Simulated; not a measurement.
# Geometry relaxation, with input and output: NH₃

The run: geometry relaxation of NH₃. Method and program: B3LYP/def2-SVP, RKS.

Figures and captions count atoms from 1; the log counts them from 0 in places.

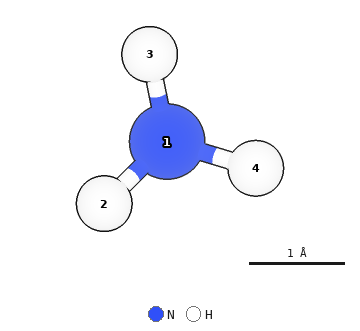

**Figure 1.** The input geometry (ball-and-stick view, seen on its broad side; atoms are numbered from 1 in the order of the input). Bond lengths as drawn: H–N 1.01 Å.

## Input file
```yaml
crystal:
  periodic: [false, false, false]
  atoms:
    - symbol: N
      position_ang: [0.206500, -0.255100, 0.731700]
    - symbol: H
      position_ang: [0.140800, 0.507000, 1.398700]
    - symbol: H
      position_ang: [1.156600, -0.611300, 0.755300]
    - symbol: H
      position_ang: [-0.414000, -0.996500, 1.040500]
basis:
  gaussian:
    orbitals: def2-SVP
relax: {}
hamiltonian:
  xc: {name: B3LYP}
```

Command:
```bash
dft run input.yaml --threads 1 --pin off --max-ram 3480MiB --events-out events.jsonl --progress --plain --runs-dir runs
```

## The program's output
```
The last accepted step is kept in runs//last_step.txt (removed where the run ends without a failure and the disk answers)
Functional definition: B3LYP
  name "B3LYP"
  parameter a0 = 0.2
  parameter ax = 0.72
  parameter ac = 0.81
  exchange = (1 - a0 - ax)*slater_x + ax*b88_x + a0*exact_x
  correlation = (1 - ac)*vwn_rpa_c + ac*lyp_c
322 factors; integrals over basis functions are off by at most 3.7e-4 eV
mean field evaluation 1: about -1532.5727 eV, gradient 5.1e1 eV
mean field evaluation 2: about -1528.2867 eV, gradient 6.5e1 eV
mean field evaluation 4: about -1537.6896 eV, gradient 1.7e-1 eV
mean field evaluation 8: about -1537.6893 eV, gradient 1.7e-3 eV
mean field -1537.68931919 eV, -56.5090401971 hartree, gradient 4.9e-5 eV, S^2 0.000000; 0 other end points of the search recorded, 0 dependent functions left out
the calculation of the forces begins
reference -1537.68947579 eV, -56.5090459521 hartree; 5, 5 occupied and 24, 24 virtual orbitals, 322 factors
relax step   1: F+E_penalty+E_count = -1537.68931919 eV  Δ(F+E_penalty+E_count) = +0.000e0 eV  max|allowed force component| = 5.233e-1 eV/Å  Δτ_max = 0.0000 Å  (19 SCF iters, accepted)
these checks for a lower state are left out or cut short: starts, cluster_reference, orbital_swaps, neighbouring_geometries, increment
322 factors; integrals over basis functions are off by at most 3.8e-4 eV
mean field evaluation 16: about -1537.6963 eV, gradient 7.1e-6 eV
mean field -1537.69625899 eV, -56.5092952298 hartree, gradient 1.8e-5 eV, S^2 0.000000; 0 other end points of the search recorded, 0 dependent functions left out
the calculation of the forces begins
reference -1537.69641526 eV, -56.5093009726 hartree; 5, 5 occupied and 24, 24 virtual orbitals, 322 factors
relax step   2: F+E_penalty+E_count = -1537.69625899 eV  Δ(F+E_penalty+E_count) = -6.940e-3 eV  max|allowed force component| = 3.256e-1 eV/Å  Δτ_max = 0.0125 Å  (19 SCF iters, accepted)
these checks for a lower state are left out or cut short: starts, cluster_reference, orbital_swaps, neighbouring_geometries, increment
322 factors; integrals over basis functions are off by at most 3.9e-4 eV
mean field -1537.70070902 eV, -56.5094587654 hartree, gradient 1.6e-5 eV, S^2 0.000000; 0 other end points of the search recorded, 0 dependent functions left out
the calculation of the forces begins
reference -1537.70086398 eV, -56.5094644603 hartree; 5, 5 occupied and 24, 24 virtual orbitals, 322 factors
relax step   3: F+E_penalty+E_count = -1537.70070902 eV  Δ(F+E_penalty+E_count) = -4.450e-3 eV  max|allowed force component| = 7.726e-2 eV/Å  Δτ_max = 0.0240 Å  (19 SCF iters, accepted)
these checks for a lower state are left out or cut short: starts, cluster_reference, orbital_swaps, neighbouring_geometries, increment
322 factors; integrals over basis functions are off by at most 3.9e-4 eV
mean field -1537.70100957 eV, -56.5094698104 hartree, gradient 9.4e-6 eV, S^2 0.000000; 0 other end points of the search recorded, 0 dependent functions left out
the calculation of the forces begins
reference -1537.70116467 eV, -56.5094755103 hartree; 5, 5 occupied and 24, 24 virtual orbitals, 322 factors
relax step   4: F+E_penalty+E_count = -1537.70100957 eV  Δ(F+E_penalty+E_count) = -3.006e-4 eV  max|allowed force component| = 1.260e-2 eV/Å  Δτ_max = 0.0032 Å  (18 SCF iters, accepted)
these checks for a lower state are left out or cut short: starts, cluster_reference, orbital_swaps, neighbouring_geometries, increment
322 factors; integrals over basis functions are off by at most 3.9e-4 eV
mean field evaluation 32: about -1537.7010 eV, gradient 8.2e-6 eV
mean field -1537.70101411 eV, -56.5094699775 hartree, gradient 8.2e-6 eV, S^2 0.000000; 0 other end points of the search recorded, 0 dependent functions left out
the calculation of the forces begins
reference -1537.70116924 eV, -56.5094756782 hartree; 5, 5 occupied and 24, 24 virtual orbitals, 322 factors
relax step   5: F+E_penalty+E_count = -1537.70101411 eV  Δ(F+E_penalty+E_count) = -4.547e-6 eV  max|allowed force component| = 4.999e-4 eV/Å  Δτ_max = 0.0003 Å  (15 SCF iters, accepted)
```

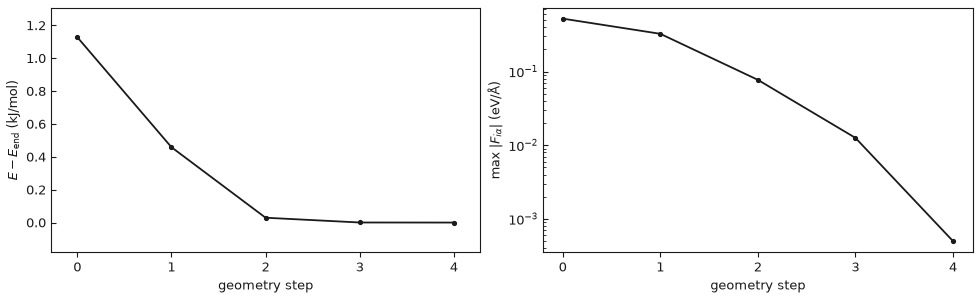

**Figure 2.** Progress of the relaxation, step by step (the first geometry is step 0 here and step 1 in the log).

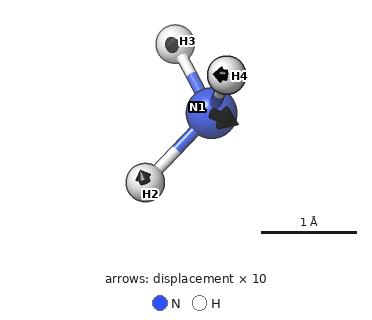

**Figure 3.** The starting structure with the displacements as black arrows, magnified 10 times (ball-and-stick view, seen at a tilt). The two geometries are laid on each other by the best rigid fit. Over 4 geometry steps the energy falls by 1.13 kJ/mol. Largest force component: 0.52 eV/Å at the start, 0.0005 eV/Å at the end. N1 moves most after the best rigid fit: 0.034 Å. By element the largest moves are N 0.034 Å, H 0.015 Å. Among the contacts that change: N1–H2 1.015 → 1.023 Å. Among the angles that change: H2–N1–H3 108.0° → 105.1°. (Atoms are counted from 1 in the order of the input.)

```
322 factors; integrals over basis functions are off by at most 3.9e-4 eV
mean field -1537.70101411 eV, -56.5094699775 hartree, gradient 8.2e-6 eV, S^2 0.000000; 1 other end points of the search recorded, 0 dependent functions left out
the calculation of the forces begins
reference -1537.70116924 eV, -56.5094756782 hartree; 5, 5 occupied and 24, 24 virtual orbitals, 322 factors
Total energy: -1537.70116924 eV, -56.5094756782 hartree
Atom 0 at     0.198187    -0.244498     0.700059 Å, force    -0.000184     0.000205    -0.000500 eV/Å
Atom 1 at     0.145236     0.493872     1.405595 Å, force     0.000053     0.000019     0.000184 eV/Å
Atom 2 at     1.149929    -0.612165     0.769222 Å, force     0.000152    -0.000086     0.000155 eV/Å
Atom 3 at    -0.403452    -0.993109     1.051324 Å, force    -0.000021    -0.000137     0.000161 eV/Å
Dipole moment:     0.088754    -0.112873     0.336300 e Å
```

## Trajectory as extended XYZ (Å, eV, eV/Å), 5 frames, from step=1 to step=5
```
4
Properties=species:S:1:pos:R:3:forces:R:3 step=1 energy=-1537.68932
N     0.2065   -0.2551    0.7317   -0.1358   0.1739  -0.5233
H     0.1408    0.5070    1.3987    0.0244   0.0622   0.2208
H     1.1566   -0.6113    0.7553    0.1629  -0.0915   0.1314
H    -0.4140   -0.9965    1.0405   -0.0515  -0.1446   0.1710
4
Properties=species:S:1:pos:R:3:forces:R:3 step=2 energy=-1537.69626
N     0.2035   -0.2512    0.7202   -0.0851   0.1088  -0.3256
H     0.1423    0.5030    1.4015    0.0200   0.0111   0.1268
H     1.1550   -0.6118    0.7601    0.0750  -0.0495   0.0915
H    -0.4108   -0.9958    1.0444   -0.0099  -0.0704   0.1073
4
Properties=species:S:1:pos:R:3:forces:R:3 step=3 energy=-1537.70071
N     0.1977   -0.2438    0.6981   -0.0098   0.0125  -0.0410
H     0.1459    0.4909    1.4052   -0.0096   0.0721   0.0431
H     1.1474   -0.6116    0.7708    0.0773  -0.0253  -0.0134
H    -0.4011   -0.9913    1.0521   -0.0578  -0.0594   0.0112
4
Properties=species:S:1:pos:R:3:forces:R:3 step=4 energy=-1537.70101
N     0.1981   -0.2444    0.6997    0.0035  -0.0042   0.0126
H     0.1453    0.4939    1.4057    0.0004  -0.0075  -0.0076
H     1.1501   -0.6122    0.7693   -0.0098   0.0039  -0.0011
H    -0.4035   -0.9932    1.0514    0.0060   0.0078  -0.0039
4
Properties=species:S:1:pos:R:3:forces:R:3 step=5 energy=-1537.70101
N     0.1982   -0.2445    0.7001   -0.0002   0.0002  -0.0005
H     0.1452    0.4939    1.4056    0.0001   0.0000   0.0002
H     1.1499   -0.6122    0.7692    0.0002  -0.0001   0.0002
H    -0.4035   -0.9931    1.0513    0.0000  -0.0001   0.0002
```

## Summary

```tsv
quantity	value
outcome	converged
total energy	−56.509476 hartree
basis functions	29
largest force	0.001 eV/Å
SCF solution under orbital rotations	stable
dipole moment	1.76 D
hardware	1 thread of Arm Neoverse V2, 24 GiB of memory available, shared host
wall time	1.6 s
peak memory	0.084 GiB
```
